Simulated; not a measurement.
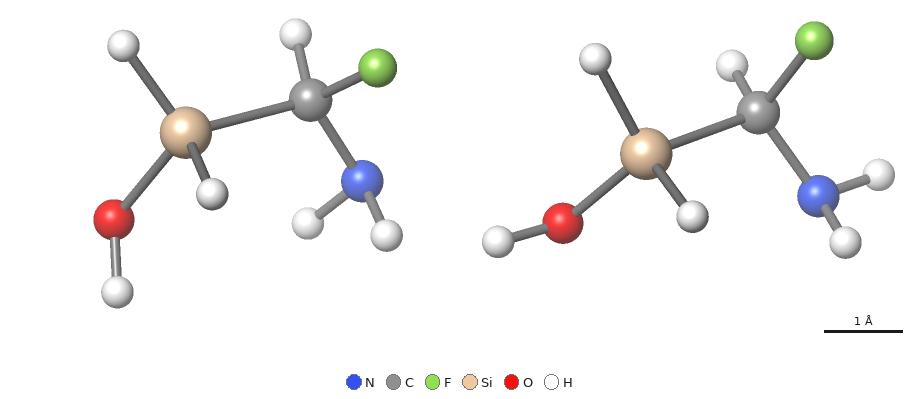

Two geometries of CH6FNOSi (coarse preliminary run), drawn at one scale. One is the start of a relaxation, the other its converged end. A ball-and-stick model, seen at a tilt.

All numbers below come from RKS PBE-D4/def2-SVP. Set-up: force threshold 0.03 eV/Å; at most 200 steps.

Q: Which geometry has the lower energy?

A: The right one is the relaxed one. The start comes from a force field. The atom that moves furthest after the best rigid fit is an H atom (1.58 Å). By element the largest moves are H 1.58 Å, F 0.52 Å, Si 0.28 Å, C 0.27 Å, N 0.21 Å, O 0.15 Å. Near-neighbour distances that change, for instance: C–F 1.335 → 1.452 Å, H–Si 1.409 → 1.505 Å, O–Si 1.738 → 1.684 Å, H–N 1.059 → 1.026 Å. Bond angles that change, for instance: O–Si–H 103.2° → 112.3°, N–C–F 105.4° → 114.0°, C–N–H 106.6° → 113.5°. Among other motions, groups turn about O–Si by about 80°, C–Si by about 25°. Over 20 accepted moves (24 points after the start) the energy falls by 0.675 eV. Largest force component: 3.1 eV/Å at the start, 0.029 eV/Å at the end. The line search rejected the trial steps at points 8, 12, 16, 20 of the run, counted from 0.

Timing: the run behind this (11 atoms in its input) took 33 s (wall time) on 4 threads of Arm Neoverse V1. The command was `dft run in.yaml --threads 4 --pin off --events-out ev --progress --plain --max-ram 10444MiB`. The host was shared, so the time is rough. The program was a development build.
